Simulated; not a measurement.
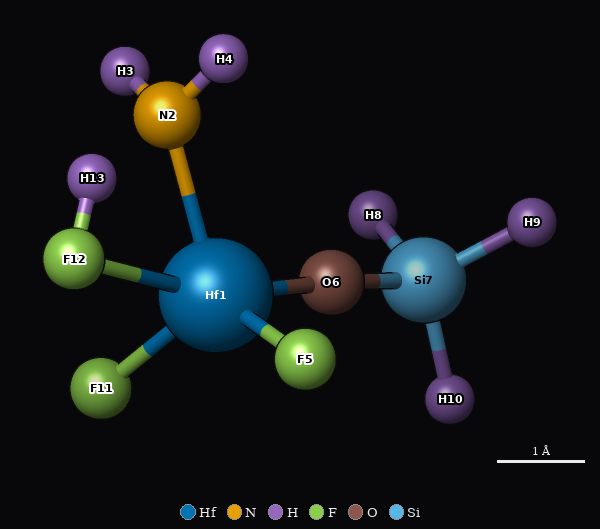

The starting structure (ball-and-stick view, seen at a tilt; atoms are numbered from 1 in the order of the input). Sticks mark near contacts. Bond lengths as drawn: F–H 1.01 Å, F–Hf 1.92 to 2.32 Å, Hf–N 2.18 Å, Hf–O 1.95 Å, H–N 1.01 Å, H–Si 1.48 Å and O–Si 1.65 Å.

Run report: HfSiNH₆OF₃, molecular dynamics (part 1 of 5)

System: HfSiNH₆OF₃.
Method: RHF/def2-SVP.

It belongs to a series of runs on one base structure; here: dynamics from the highest image of the converged band. Figures and captions count atoms from 1; the log counts them from 0 in places.

Log
```
Engine: dft, aarch64-unknown-linux-gnu
Functional definition: HF
  exchange = exact_x
  correlation = 0
1553 factors; integrals over basis functions are off by at most 4.3e-4 eV
mean field evaluation 1: about -20875.2606 eV, gradient 6.3e1 eV
mean field evaluation 2: about -20875.3710 eV, gradient 6.3e1 eV
mean field evaluation 4: about -20882.7749 eV, gradient 3.8e0 eV
mean field evaluation 8: about -20882.8497 eV, gradient 5.1e-1 eV
mean field -20882.85037466 eV, -767.4305963642 hartree, gradient 7.4e-5 eV, S^2 0.000000; 0 other end points of the search recorded, 0 dependent functions left out
the calculation of the forces begins
reference -20882.85037466 eV, -767.4305963642 hartree; 37, 37 occupied and 113, 113 virtual orbitals, 1553 factors
md step     0: t =     0.00 fs  T =   100.0 K  F+E_penalty+E_count = -20882.85037466 eV  E_kin = 0.142186 eV  conserved = -20882.70818866 eV  (38 SCF iters)
these checks for a lower state are left out or cut short: starts, cluster_reference, orbital_swaps, neighbouring_geometries, increment
1553 factors; integrals over basis functions are off by at most 4.4e-4 eV
mean field evaluation 16: about -20882.8446 eV, gradient 1.3e0 eV
mean field -20882.84757673 eV, -767.4304935425 hartree, gradient 9.4e-6 eV, S^2 0.000000; 0 other end points of the search recorded, 0 dependent functions left out
the calculation of the forces begins
reference -20882.84757673 eV, -767.4304935425 hartree; 37, 37 occupied and 113, 113 virtual orbitals, 1553 factors
md step     1: t =     0.50 fs  T =    98.1 K  F+E_penalty+E_count = -20882.84757673 eV  E_kin = 0.139439 eV  conserved = -20882.70813725 eV  (38 SCF iters)
[... from here on the SCF iterations and repeated set-up lines of each step are left out, up to the last step ...]
md step     2: t =     1.00 fs  T =    93.0 K  F+E_penalty+E_count = -20882.84023755 eV  E_kin = 0.132211 eV  conserved = -20882.70802680 eV  (38 SCF iters)
md step     3: t =     1.50 fs  T =    85.9 K  F+E_penalty+E_count = -20882.83004823 eV  E_kin = 0.122152 eV  conserved = -20882.70789624 eV  (38 SCF iters)
md step     4: t =     2.00 fs  T =    78.3 K  F+E_penalty+E_count = -20882.81904358 eV  E_kin = 0.111261 eV  conserved = -20882.70778279 eV  (38 SCF iters)
md step     5: t =     2.50 fs  T =    71.2 K  F+E_penalty+E_count = -20882.80900034 eV  E_kin = 0.101287 eV  conserved = -20882.70771378 eV  (38 SCF iters)
md step     6: t =     3.00 fs  T =    65.6 K  F+E_penalty+E_count = -20882.80101004 eV  E_kin = 0.093313 eV  conserved = -20882.70769749 eV  (38 SCF iters)
md step     7: t =     3.50 fs  T =    61.6 K  F+E_penalty+E_count = -20882.79534489 eV  E_kin = 0.087621 eV  conserved = -20882.70772421 eV  (38 SCF iters)
md step     8: t =     4.00 fs  T =    59.0 K  F+E_penalty+E_count = -20882.79161214 eV  E_kin = 0.083843 eV  conserved = -20882.70776961 eV  (38 SCF iters)
md step     9: t =     4.50 fs  T =    57.2 K  F+E_penalty+E_count = -20882.78911520 eV  E_kin = 0.081305 eV  conserved = -20882.70780980 eV  (38 SCF iters)
md step    10: t =     5.00 fs  T =    55.9 K  F+E_penalty+E_count = -20882.78724159 eV  E_kin = 0.079413 eV  conserved = -20882.70782830 eV  (38 SCF iters)
md step    11: t =     5.50 fs  T =    54.8 K  F+E_penalty+E_count = -20882.78570948 eV  E_kin = 0.077882 eV  conserved = -20882.70782711 eV  (38 SCF iters)
md step    12: t =     6.00 fs  T =    53.9 K  F+E_penalty+E_count = -20882.78453378 eV  E_kin = 0.076709 eV  conserved = -20882.70782522 eV  (38 SCF iters)
md step    13: t =     6.50 fs  T =    53.4 K  F+E_penalty+E_count = -20882.78373514 eV  E_kin = 0.075890 eV  conserved = -20882.70784543 eV  (38 SCF iters)
md step    14: t =     7.00 fs  T =    52.8 K  F+E_penalty+E_count = -20882.78299384 eV  E_kin = 0.075097 eV  conserved = -20882.70789734 eV  (38 SCF iters)
md step    15: t =     7.50 fs  T =    51.7 K  F+E_penalty+E_count = -20882.78152339 eV  E_kin = 0.073560 eV  conserved = -20882.70796345 eV  (38 SCF iters)
md step    16: t =     8.00 fs  T =    49.5 K  F+E_penalty+E_count = -20882.77833437 eV  E_kin = 0.070327 eV  conserved = -20882.70800772 eV  (38 SCF iters)
md step    17: t =     8.50 fs  T =    45.6 K  F+E_penalty+E_count = -20882.77278001 eV  E_kin = 0.064784 eV  conserved = -20882.70799614 eV  (38 SCF iters)
md step    18: t =     9.00 fs  T =    40.2 K  F+E_penalty+E_count = -20882.76507194 eV  E_kin = 0.057154 eV  conserved = -20882.70791767 eV  (38 SCF iters)
md step    19: t =     9.50 fs  T =    34.2 K  F+E_penalty+E_count = -20882.75645072 eV  E_kin = 0.048659 eV  conserved = -20882.70779149 eV  (37 SCF iters)
md step    20: t =    10.00 fs  T =    29.0 K  F+E_penalty+E_count = -20882.74889068 eV  E_kin = 0.041231 eV  conserved = -20882.70765932 eV  (38 SCF iters)
md step    21: t =    10.50 fs  T =    25.9 K  F+E_penalty+E_count = -20882.74445587 eV  E_kin = 0.036888 eV  conserved = -20882.70756768 eV  (38 SCF iters)
md step    22: t =    11.00 fs  T =    26.0 K  F+E_penalty+E_count = -20882.74457681 eV  E_kin = 0.037027 eV  conserved = -20882.70754990 eV  (38 SCF iters)
md step    23: t =    11.50 fs  T =    29.5 K  F+E_penalty+E_count = -20882.74953059 eV  E_kin = 0.041917 eV  conserved = -20882.70761395 eV  (38 SCF iters)
md step    24: t =    12.00 fs  T =    35.6 K  F+E_penalty+E_count = -20882.75831249 eV  E_kin = 0.050572 eV  conserved = -20882.70774064 eV  (38 SCF iters)
md step    25: t =    12.50 fs  T =    42.9 K  F+E_penalty+E_count = -20882.76893479 eV  E_kin = 0.061044 eV  conserved = -20882.70789037 eV  (38 SCF iters)
md step    26: t =    13.00 fs  T =    50.0 K  F+E_penalty+E_count = -20882.77904461 eV  E_kin = 0.071028 eV  conserved = -20882.70801685 eV  (38 SCF iters)
md step    27: t =    13.50 fs  T =    55.3 K  F+E_penalty+E_count = -20882.78664771 eV  E_kin = 0.078565 eV  conserved = -20882.70808303 eV  (38 SCF iters)
md step    28: t =    14.00 fs  T =    58.1 K  F+E_penalty+E_count = -20882.79068743 eV  E_kin = 0.082613 eV  conserved = -20882.70807445 eV  (38 SCF iters)
md step    29: t =    14.50 fs  T =    58.6 K  F+E_penalty+E_count = -20882.79126686 eV  E_kin = 0.083261 eV  conserved = -20882.70800537 eV  (38 SCF iters)
md step    30: t =    15.00 fs  T =    57.3 K  F+E_penalty+E_count = -20882.78942720 eV  E_kin = 0.081515 eV  conserved = -20882.70791234 eV  (38 SCF iters)
md step    31: t =    15.50 fs  T =    55.4 K  F+E_penalty+E_count = -20882.78658890 eV  E_kin = 0.078754 eV  conserved = -20882.70783527 eV  (38 SCF iters)
md step    32: t =    16.00 fs  T =    53.6 K  F+E_penalty+E_count = -20882.78394084 eV  E_kin = 0.076143 eV  conserved = -20882.70779741 eV  (38 SCF iters)
md step    33: t =    16.50 fs  T =    52.3 K  F+E_penalty+E_count = -20882.78208712 eV  E_kin = 0.074293 eV  conserved = -20882.70779371 eV  (38 SCF iters)
md step    34: t =    17.00 fs  T =    51.6 K  F+E_penalty+E_count = -20882.78110382 eV  E_kin = 0.073302 eV  conserved = -20882.70780172 eV  (38 SCF iters)
md step    35: t =    17.50 fs  T =    51.4 K  F+E_penalty+E_count = -20882.78087848 eV  E_kin = 0.073080 eV  conserved = -20882.70779827 eV  (38 SCF iters)
md step    36: t =    18.00 fs  T =    51.8 K  F+E_penalty+E_count = -20882.78146061 eV  E_kin = 0.073685 eV  conserved = -20882.70777586 eV  (38 SCF iters)
md step    37: t =    18.50 fs  T =    53.1 K  F+E_penalty+E_count = -20882.78318054 eV  E_kin = 0.075435 eV  conserved = -20882.70774594 eV  (38 SCF iters)
md step    38: t =    19.00 fs  T =    55.4 K  F+E_penalty+E_count = -20882.78647928 eV  E_kin = 0.078748 eV  conserved = -20882.70773090 eV  (38 SCF iters)
md step    39: t =    19.50 fs  T =    58.9 K  F+E_penalty+E_count = -20882.79156769 eV  E_kin = 0.083816 eV  conserved = -20882.70775121 eV  (39 SCF iters)
md step    40: t =    20.00 fs  T =    63.5 K  F+E_penalty+E_count = -20882.79811230 eV  E_kin = 0.090298 eV  conserved = -20882.70781463 eV  (39 SCF iters)
md step    41: t =    20.50 fs  T =    68.4 K  F+E_penalty+E_count = -20882.80511676 eV  E_kin = 0.097206 eV  conserved = -20882.70791063 eV  (39 SCF iters)
md step    42: t =    21.00 fs  T =    72.5 K  F+E_penalty+E_count = -20882.81108146 eV  E_kin = 0.103067 eV  conserved = -20882.70801464 eV  (39 SCF iters)
md step    43: t =    21.50 fs  T =    74.8 K  F+E_penalty+E_count = -20882.81440604 eV  E_kin = 0.106314 eV  conserved = -20882.70809178 eV  (39 SCF iters)
md step    44: t =    22.00 fs  T =    74.4 K  F+E_penalty+E_count = -20882.81393006 eV  E_kin = 0.105820 eV  conserved = -20882.70811024 eV  (39 SCF iters)
md step    45: t =    22.50 fs  T =    71.3 K  F+E_penalty+E_count = -20882.80942405 eV  E_kin = 0.101371 eV  conserved = -20882.70805348 eV  (39 SCF iters)
md step    46: t =    23.00 fs  T =    66.0 K  F+E_penalty+E_count = -20882.80183151 eV  E_kin = 0.093900 eV  conserved = -20882.70793145 eV  (39 SCF iters)
md step    47: t =    23.50 fs  T =    60.0 K  F+E_penalty+E_count = -20882.79310117 eV  E_kin = 0.085320 eV  conserved = -20882.70778133 eV  (39 SCF iters)
md step    48: t =    24.00 fs  T =    54.8 K  F+E_penalty+E_count = -20882.78559849 eV  E_kin = 0.077943 eV  conserved = -20882.70765567 eV  (39 SCF iters)
md step    49: t =    24.50 fs  T =    51.8 K  F+E_penalty+E_count = -20882.78129208 eV  E_kin = 0.073693 eV  conserved = -20882.70759894 eV  (39 SCF iters)
md step    50: t =    25.00 fs  T =    51.7 K  F+E_penalty+E_count = -20882.78107250 eV  E_kin = 0.073446 eV  conserved = -20882.70762618 eV  (39 SCF iters)
md step    51: t =    25.50 fs  T =    54.0 K  F+E_penalty+E_count = -20882.78452563 eV  E_kin = 0.076809 eV  conserved = -20882.70771652 eV  (39 SCF iters)
md step    52: t =    26.00 fs  T =    58.0 K  F+E_penalty+E_count = -20882.79024522 eV  E_kin = 0.082417 eV  conserved = -20882.70782842 eV  (39 SCF iters)
md step    53: t =    26.50 fs  T =    62.3 K  F+E_penalty+E_count = -20882.79647255 eV  E_kin = 0.088551 eV  conserved = -20882.70792144 eV  (39 SCF iters)
md step    54: t =    27.00 fs  T =    65.9 K  F+E_penalty+E_count = -20882.80172308 eV  E_kin = 0.093750 eV  conserved = -20882.70797343 eV  (39 SCF iters)
md step    55: t =    27.50 fs  T =    68.3 K  F+E_penalty+E_count = -20882.80513752 eV  E_kin = 0.097153 eV  conserved = -20882.70798457 eV  (39 SCF iters)
md step    56: t =    28.00 fs  T =    69.3 K  F+E_penalty+E_count = -20882.80649225 eV  E_kin = 0.098523 eV  conserved = -20882.70796942 eV  (39 SCF iters)
md step    57: t =    28.50 fs  T =    68.9 K  F+E_penalty+E_count = -20882.80597905 eV  E_kin = 0.098033 eV  conserved = -20882.70794592 eV  (39 SCF iters)
md step    58: t =    29.00 fs  T =    67.5 K  F+E_penalty+E_count = -20882.80392765 eV  E_kin = 0.096001 eV  conserved = -20882.70792639 eV  (39 SCF iters)
md step    59: t =    29.50 fs  T =    65.2 K  F+E_penalty+E_count = -20882.80061570 eV  E_kin = 0.092703 eV  conserved = -20882.70791304 eV  (40 SCF iters)
md step    60: t =    30.00 fs  T =    62.1 K  F+E_penalty+E_count = -20882.79623584 eV  E_kin = 0.088336 eV  conserved = -20882.70789973 eV  (40 SCF iters)
md step    61: t =    30.50 fs  T =    58.5 K  F+E_penalty+E_count = -20882.79100210 eV  E_kin = 0.083128 eV  conserved = -20882.70787398 eV  (38 SCF iters)
md step    62: t =    31.00 fs  T =    54.5 K  F+E_penalty+E_count = -20882.78533062 eV  E_kin = 0.077503 eV  conserved = -20882.70782751 eV  (38 SCF iters)
md step    63: t =    31.50 fs  T =    50.8 K  F+E_penalty+E_count = -20882.77996828 eV  E_kin = 0.072207 eV  conserved = -20882.70776176 eV  (38 SCF iters)
md step    64: t =    32.00 fs  T =    48.0 K  F+E_penalty+E_count = -20882.77595771 eV  E_kin = 0.068264 eV  conserved = -20882.70769348 eV  (38 SCF iters)
md step    65: t =    32.50 fs  T =    46.9 K  F+E_penalty+E_count = -20882.77436677 eV  E_kin = 0.066716 eV  conserved = -20882.70765123 eV  (38 SCF iters)
md step    66: t =    33.00 fs  T =    48.0 K  F+E_penalty+E_count = -20882.77584396 eV  E_kin = 0.068182 eV  conserved = -20882.70766213 eV  (38 SCF iters)
md step    67: t =    33.50 fs  T =    51.0 K  F+E_penalty+E_count = -20882.78020580 eV  E_kin = 0.072471 eV  conserved = -20882.70773471 eV  (38 SCF iters)
md step    68: t =    34.00 fs  T =    55.2 K  F+E_penalty+E_count = -20882.78631414 eV  E_kin = 0.078464 eV  conserved = -20882.70784987 eV  (38 SCF iters)
md step    69: t =    34.50 fs  T =    59.4 K  F+E_penalty+E_count = -20882.79237599 eV  E_kin = 0.084409 eV  conserved = -20882.70796725 eV  (38 SCF iters)
md step    70: t =    35.00 fs  T =    62.3 K  F+E_penalty+E_count = -20882.79656166 eV  E_kin = 0.088515 eV  conserved = -20882.70804636 eV  (38 SCF iters)
md step    71: t =    35.50 fs  T =    63.0 K  F+E_penalty+E_count = -20882.79764485 eV  E_kin = 0.089583 eV  conserved = -20882.70806192 eV  (38 SCF iters)
md step    72: t =    36.00 fs  T =    61.5 K  F+E_penalty+E_count = -20882.79539239 eV  E_kin = 0.087378 eV  conserved = -20882.70801425 eV  (38 SCF iters)
md step    73: t =    36.50 fs  T =    58.1 K  F+E_penalty+E_count = -20882.79057063 eV  E_kin = 0.082648 eV  conserved = -20882.70792277 eV  (38 SCF iters)
md step    74: t =    37.00 fs  T =    54.0 K  F+E_penalty+E_count = -20882.78463991 eV  E_kin = 0.076824 eV  conserved = -20882.70781628 eV  (38 SCF iters)
md step    75: t =    37.50 fs  T =    50.3 K  F+E_penalty+E_count = -20882.77929934 eV  E_kin = 0.071577 eV  conserved = -20882.70772200 eV  (38 SCF iters)
md step    76: t =    38.00 fs  T =    48.1 K  F+E_penalty+E_count = -20882.77605350 eV  E_kin = 0.068395 eV  conserved = -20882.70765847 eV  (38 SCF iters)
md step    77: t =    38.50 fs  T =    48.0 K  F+E_penalty+E_count = -20882.77591618 eV  E_kin = 0.068284 eV  conserved = -20882.70763253 eV  (38 SCF iters)
md step    78: t =    39.00 fs  T =    50.4 K  F+E_penalty+E_count = -20882.77930466 eV  E_kin = 0.071666 eV  conserved = -20882.70763886 eV  (38 SCF iters)
md step    79: t =    39.50 fs  T =    55.2 K  F+E_penalty+E_count = -20882.78612798 eV  E_kin = 0.078466 eV  conserved = -20882.70766224 eV  (38 SCF iters)
md step    80: t =    40.00 fs  T =    62.1 K  F+E_penalty+E_count = -20882.79602482 eV  E_kin = 0.088341 eV  conserved = -20882.70768421 eV  (37 SCF iters)
md step    81: t =    40.50 fs  T =    71.0 K  F+E_penalty+E_count = -20882.80864874 eV  E_kin = 0.100958 eV  conserved = -20882.70769103 eV  (38 SCF iters)
md step    82: t =    41.00 fs  T =    81.7 K  F+E_penalty+E_count = -20882.82387188 eV  E_kin = 0.116191 eV  conserved = -20882.70768057 eV  (39 SCF iters)
md step    83: t =    41.50 fs  T =    94.4 K  F+E_penalty+E_count = -20882.84181489 eV  E_kin = 0.134154 eV  conserved = -20882.70766051 eV  (38 SCF iters)
md step    84: t =    42.00 fs  T =   109.1 K  F+E_penalty+E_count = -20882.86273716 eV  E_kin = 0.155099 eV  conserved = -20882.70763790 eV  (38 SCF iters)
md step    85: t =    42.50 fs  T =   126.1 K  F+E_penalty+E_count = -20882.88694778 eV  E_kin = 0.179340 eV  conserved = -20882.70760812 eV  (38 SCF iters)
md step    86: t =    43.00 fs  T =   145.8 K  F+E_penalty+E_count = -20882.91489860 eV  E_kin = 0.207343 eV  conserved = -20882.70755606 eV  (38 SCF iters)
md step    87: t =    43.50 fs  T =   168.8 K  F+E_penalty+E_count = -20882.94744280 eV  E_kin = 0.239968 eV  conserved = -20882.70747449 eV  (37 SCF iters)
md step    88: t =    44.00 fs  T =   195.9 K  F+E_penalty+E_count = -20882.98598786 eV  E_kin = 0.278595 eV  conserved = -20882.70739253 eV  (37 SCF iters)
md step    89: t =    44.50 fs  T =   228.4 K  F+E_penalty+E_count = -20883.03211435 eV  E_kin = 0.324708 eV  conserved = -20882.70740644 eV  (37 SCF iters)
md step    90: t =    45.00 fs  T =   266.2 K  F+E_penalty+E_count = -20883.08624890 eV  E_kin = 0.378561 eV  conserved = -20882.70768803 eV  (37 SCF iters)
md step    91: t =    45.50 fs  T =   307.2 K  F+E_penalty+E_count = -20883.14528011 eV  E_kin = 0.436825 eV  conserved = -20882.70845463 eV  (37 SCF iters)
md step    92: t =    46.00 fs  T =   344.5 K  F+E_penalty+E_count = -20883.19971585 eV  E_kin = 0.489892 eV  conserved = -20882.70982337 eV  (37 SCF iters)
md step    93: t =    46.50 fs  T =   366.5 K  F+E_penalty+E_count = -20883.23263247 eV  E_kin = 0.521141 eV  conserved = -20882.71149154 eV  (37 SCF iters)
md step    94: t =    47.00 fs  T =   360.5 K  F+E_penalty+E_count = -20883.22499683 eV  E_kin = 0.512615 eV  conserved = -20882.71238154 eV  (37 SCF iters)
md step    95: t =    47.50 fs  T =   324.0 K  F+E_penalty+E_count = -20883.17160210 eV  E_kin = 0.460629 eV  conserved = -20882.71097285 eV  (38 SCF iters)
md step    96: t =    48.00 fs  T =   276.9 K  F+E_penalty+E_count = -20883.10091854 eV  E_kin = 0.393702 eV  conserved = -20882.70721649 eV  (38 SCF iters)
md step    97: t =    48.50 fs  T =   258.3 K  F+E_penalty+E_count = -20883.07162971 eV  E_kin = 0.367323 eV  conserved = -20882.70430699 eV  (39 SCF iters)
md step    98: t =    49.00 fs  T =   295.6 K  F+E_penalty+E_count = -20883.12599338 eV  E_kin = 0.420276 eV  conserved = -20882.70571758 eV  (39 SCF iters)
md step    99: t =    49.50 fs  T =   374.9 K  F+E_penalty+E_count = -20883.24318679 eV  E_kin = 0.533041 eV  conserved = -20882.71014562 eV  (39 SCF iters)
md step   100: t =    50.00 fs  T =   452.7 K  F+E_penalty+E_count = -20883.35714932 eV  E_kin = 0.643715 eV  conserved = -20882.71343478 eV  (37 SCF iters)
md step   101: t =    50.50 fs  T =   492.9 K  F+E_penalty+E_count = -20883.41465281 eV  E_kin = 0.700849 eV  conserved = -20882.71380362 eV  (38 SCF iters)
md step   102: t =    51.00 fs  T =   486.6 K  F+E_penalty+E_count = -20883.40415995 eV  E_kin = 0.691931 eV  conserved = -20882.71222877 eV  (38 SCF iters)
md step   103: t =    51.50 fs  T =   446.5 K  F+E_penalty+E_count = -20883.34503398 eV  E_kin = 0.634882 eV  conserved = -20882.71015173 eV  (39 SCF iters)
md step   104: t =    52.00 fs  T =   392.8 K  F+E_penalty+E_count = -20883.26688412 eV  E_kin = 0.558532 eV  conserved = -20882.70835176 eV  (39 SCF iters)
md step   105: t =    52.50 fs  T =   344.5 K  F+E_penalty+E_count = -20883.19692304 eV  E_kin = 0.489882 eV  conserved = -20882.70704080 eV  (39 SCF iters)
md step   106: t =    53.00 fs  T =   316.1 K  F+E_penalty+E_count = -20883.15566529 eV  E_kin = 0.449455 eV  conserved = -20882.70620982 eV  (39 SCF iters)
md step   107: t =    53.50 fs  T =   316.8 K  F+E_penalty+E_count = -20883.15634520 eV  E_kin = 0.450506 eV  conserved = -20882.70583956 eV  (39 SCF iters)
md step   108: t =    54.00 fs  T =   350.9 K  F+E_penalty+E_count = -20883.20485452 eV  E_kin = 0.498879 eV  conserved = -20882.70597555 eV  (38 SCF iters)
md step   109: t =    54.50 fs  T =   416.5 K  F+E_penalty+E_count = -20883.29894107 eV  E_kin = 0.592201 eV  conserved = -20882.70673967 eV  (38 SCF iters)
md step   110: t =    55.00 fs  T =   505.1 K  F+E_penalty+E_count = -20883.42647614 eV  E_kin = 0.718176 eV  conserved = -20882.70830017 eV  (38 SCF iters)
md step   111: t =    55.50 fs  T =   599.7 K  F+E_penalty+E_count = -20883.56339705 eV  E_kin = 0.852654 eV  conserved = -20882.71074343 eV  (38 SCF iters)
md step   112: t =    56.00 fs  T =   675.0 K  F+E_penalty+E_count = -20883.67354759 eV  E_kin = 0.959825 eV  conserved = -20882.71372260 eV  (38 SCF iters)
md step   113: t =    56.50 fs  T =   703.3 K  F+E_penalty+E_count = -20883.71581239 eV  E_kin = 0.999934 eV  conserved = -20882.71587820 eV  (38 SCF iters)
md step   114: t =    57.00 fs  T =   669.1 K  F+E_penalty+E_count = -20883.66617986 eV  E_kin = 0.951417 eV  conserved = -20882.71476289 eV  (38 SCF iters)
md step   115: t =    57.50 fs  T =   593.0 K  F+E_penalty+E_count = -20883.55231861 eV  E_kin = 0.843152 eV  conserved = -20882.70916620 eV  (38 SCF iters)
md step   116: t =    58.00 fs  T =   535.2 K  F+E_penalty+E_count = -20883.46418208 eV  E_kin = 0.760996 eV  conserved = -20882.70318613 eV  (38 SCF iters)
md step   117: t =    58.50 fs  T =   553.2 K  F+E_penalty+E_count = -20883.49019681 eV  E_kin = 0.786611 eV  conserved = -20882.70358576 eV  (38 SCF iters)
md step   118: t =    59.00 fs  T =   643.4 K  F+E_penalty+E_count = -20883.62464532 eV  E_kin = 0.914886 eV  conserved = -20882.70975896 eV  (39 SCF iters)
```

The run behind this (13 atoms in its input) needed 6.7 min (wall time) on 4 threads of Arm Neoverse V1, with a peak memory of 0.43 GiB. Command: `dft run input.yaml --threads 4 --pin off --max-ram 5120MiB --backend cpu --events-out ev --progress --plain --runs-dir out`. The host was shared, so the time is rough. The program was a development build.
